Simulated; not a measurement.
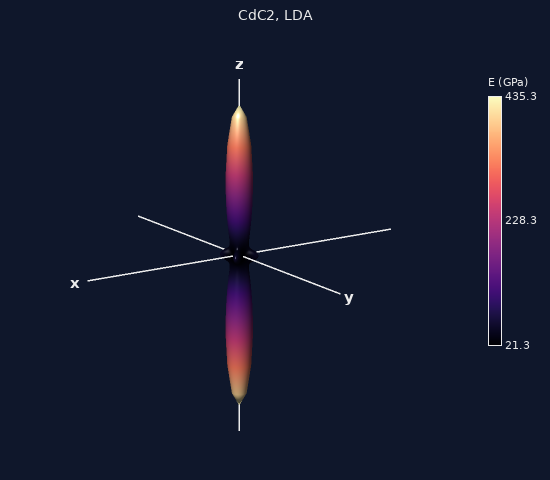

The plot gives the computed Young's modulus as a surface whose radius and colour give its value in each direction for CdC₂, space group I4/mmm (No. 139) (cell built by us, not taken from a database).

Structure:
```
CELL_PARAMETERS angstrom
-2.04937 2.04937 2.69344
2.04937 -2.04937 2.69344
2.04937 2.04937 -2.69344
ATOMIC_POSITIONS crystal
Cd 0.00000 0.00000 0.00000
C 0.61487 0.61487 0.00000
C 0.38513 0.38513 0.00000
```

Method: elastic stress-strain coefficients at zero temperature from small strains of the given cell, Voigt order xx yy zz yz xz xy, Cartesian axes of the cell vectors; plane waves with PAW datasets, Γ-centred k mesh. Level: LDA, no spin polarisation.

```
         setting    value
     wave cutoff   420 eV
          k mesh    8×8×8
     occupations    fixed
            ions  relaxed
strain amplitude    0.002
```

How anisotropic is Young's modulus?

Over all directions E runs from 21 to 435 GPa, a ratio of 20, a strong anisotropy.

What is E along the Cartesian axes and along their diagonal?

E is 21 GPa along x, 21 GPa along y and 435 GPa along z, and 38 GPa along the body diagonal x + y + z.

Caveats: cell is a saddle point at the zone centre.

Cost: the LDA elastic-constant run behind this (3 atoms in its input) took 67 s (wall time) on one thread (processor not recorded). The program was a development build.
